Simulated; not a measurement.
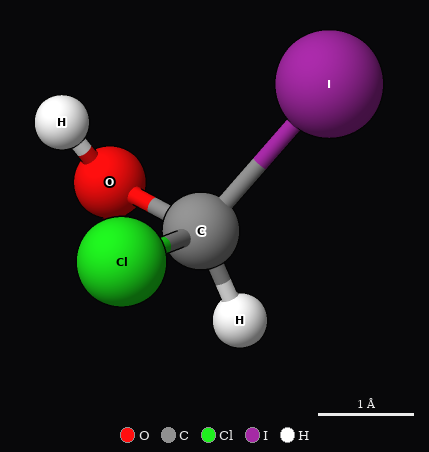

Starting structure of CH₂ClIO (coarse preliminary run). The picture is a ball-and-stick view, seen at a tilt.

The start comes from a force field.

Level of theory: RKS PBE-D4/def2-SVP.

Input
```yaml
crystal:
  periodic: [false, false, false]
  atoms:
    - {symbol: O, position_ang: [0.241100, 0.993900, -0.543200]}
    - {symbol: C, position_ang: [-0.374100, -0.064300, 0.131000]}
    - {symbol: Cl, position_ang: [0.553700, -0.317200, 1.583600]}
    - {symbol: I, position_ang: [-0.132400, -1.735500, -1.086800]}
    - {symbol: H, position_ang: [1.151300, 0.862700, -0.546000]}
    - {symbol: H, position_ang: [-1.397600, 0.196400, 0.415300]}
basis:
  gaussian: {orbitals: def2-SVP}
hamiltonian: {xc: pbe, dispersion: d4}
relax: {f_tol: 0.03, max_steps: 200}
```

Question: Where does the relaxation end?

Answer: After 6 geometry steps the energy has fallen by 54.0 kJ/mol. The largest force component goes from 4.5 to 0.0059 eV/Å. The atom that moves furthest after the best rigid fit is I4 (0.16 Å). By element the largest moves are I 0.16 Å, Cl 0.15 Å, H 0.12 Å, C 0.11 Å, O 0.10 Å. Some distances before and after: C2–I4 2.082 → 2.257 Å, C2–Cl3 1.742 → 1.803 Å, O1–H5 0.920 → 0.980 Å, O1–C2 1.397 → 1.349 Å. Bond angles that change, for instance: I4–C2–H6 116.9° → 103.6°, O1–C2–Cl3 106.1° → 113.7°, O1–C2–I4 105.9° → 112.3°. The run took about 23 core-seconds on a shared host.

Step by step:

```json
{"step": "0", "E − E(0), kJ/mol": "0.00", "largest force component, eV/Å": "4.5330"}
{"step": "1", "E − E(0), kJ/mol": "-48.17", "largest force component, eV/Å": "1.5490"}
{"step": "2", "E − E(0), kJ/mol": "-51.90", "largest force component, eV/Å": "0.9693"}
{"step": "3", "E − E(0), kJ/mol": "-53.16", "largest force component, eV/Å": "0.3721"}
{"step": "4", "E − E(0), kJ/mol": "-53.96", "largest force component, eV/Å": "0.0937"}
{"step": "5", "E − E(0), kJ/mol": "-54.02", "largest force component, eV/Å": "0.0467"}
{"step": "6", "E − E(0), kJ/mol": "-54.04", "largest force component, eV/Å": "0.0059"}
```

The structure at the end:

```xyz
6

O     0.2134    1.0737   -0.4904
C    -0.2854   -0.0035    0.1494
Cl    0.5249   -0.3537    1.7220
I    -0.2216   -1.8633   -1.1276
H     1.1726    0.9397   -0.6412
H    -1.3619    0.1432    0.3417
```

After the run, drawn alike:

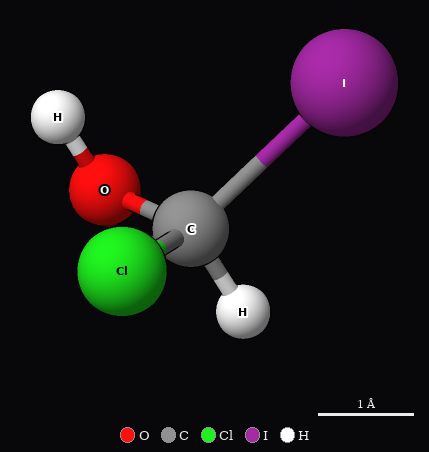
